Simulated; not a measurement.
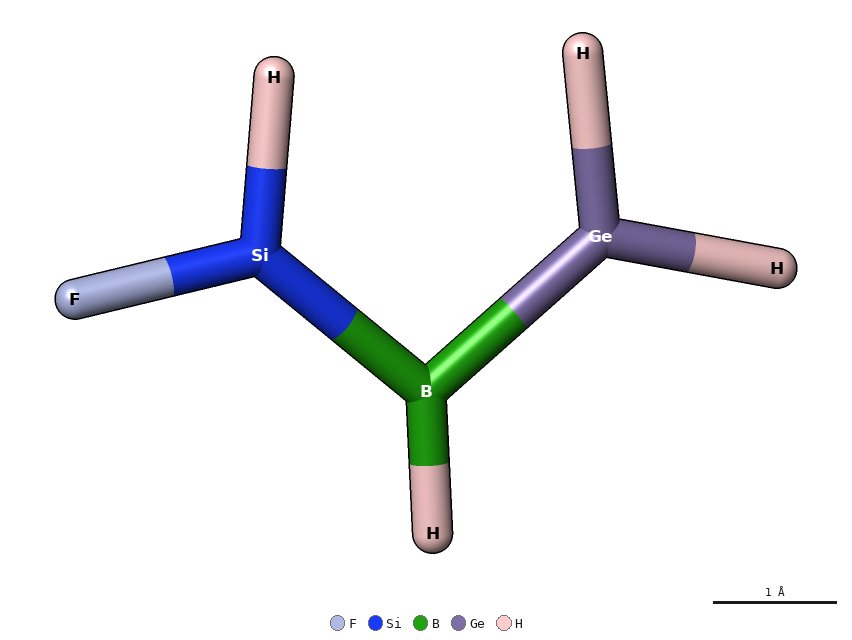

The structure as it stands in the input.

Input file:

```yaml
crystal:
  periodic: [false, false, false]
  atoms:
    - {symbol: F, position_ang: [-2.802242, -0.096990, 1.042559]}
    - {symbol: Si, position_ang: [-1.254205, -0.152122, 0.669637]}
    - {symbol: B, position_ang: [-0.400132, 0.469738, -0.853153]}
    - {symbol: Ge, position_ang: [1.416999, -0.002278, -0.444537]}
    - {symbol: H, position_ang: [-0.595985, -0.820467, 1.814610]}
    - {symbol: H, position_ang: [-0.786075, 1.014126, -1.834400]}
    - {symbol: H, position_ang: [1.843417, -0.708935, 0.852474]}
    - {symbol: H, position_ang: [2.670323, 0.239828, -1.303089]}
basis:
  gaussian: {orbitals: def2-SVP}
hamiltonian: {xc: {name: r2SCAN}, dispersion: d4}
md: {timestep: 1 fs, n_steps: 30, ensemble: nve, temperature: 1000, initial_velocities: maxwell_boltzmann, seed: 780}
```

Command:

```sh
dft run in.yaml --threads 2 --pin off --events-out ev --progress --plain --max-ram 4352MiB
```

What the program printed (its end):

```
mean field -67838.67127428 eV, -2493.0251866270 hartree, gradient 1.2e-5 eV, S^2 0.000000; 1 other end points of the search recorded, 0 dependent functions left out
the calculation of the forces begins
reference -67838.67128391 eV, -2493.0251869809 hartree; 32, 32 occupied and 66, 66 virtual orbitals, 1081 factors
md step    30: t =    30.00 fs  T =   590.3 K  F+E_penalty+E_count = -67838.71283032 eV  E_kin = 0.457799 eV  conserved = -67838.25503096 eV  (31 SCF iters, 3 dispersion substeps)
Total energy: -67838.71283995 eV, -2493.0267141372 hartree
Atom 0 at    -2.870452     0.001062     1.255736 Å, force     0.752309    -0.136780    -0.742300 eV/Å
Atom 1 at    -1.391175    -0.238675     0.555543 Å, force    -0.161832     0.330552     0.626268 eV/Å
Atom 2 at    -0.460851     0.385935    -0.932497 Å, force     1.421616     0.143675     0.048354 eV/Å
Atom 3 at     1.496804     0.017536    -0.442928 Å, force    -2.474363    -0.349019     0.750912 eV/Å
Atom 4 at    -0.654006    -1.067734     1.511909 Å, force    -0.000345    -0.301844     0.430702 eV/Å
Atom 5 at    -0.732580     1.092731    -1.857280 Å, force    -0.093825    -0.065260    -0.213750 eV/Å
Atom 6 at     1.769799    -0.609317     0.985365 Å, force     0.168661     0.161241    -0.748573 eV/Å
Atom 7 at     2.751282     0.343435    -1.214376 Å, force     0.387780     0.217433    -0.151612 eV/Å
Dipole moment:     0.351140    -0.123329     0.044246 e Å
```

The calculation finished and met its thresholds.

Cost: the calculation behind this (8 atoms in its input) took 96 s of wall time on 2 threads of Arm Neoverse V1. The host was shared, and the program was a development build.
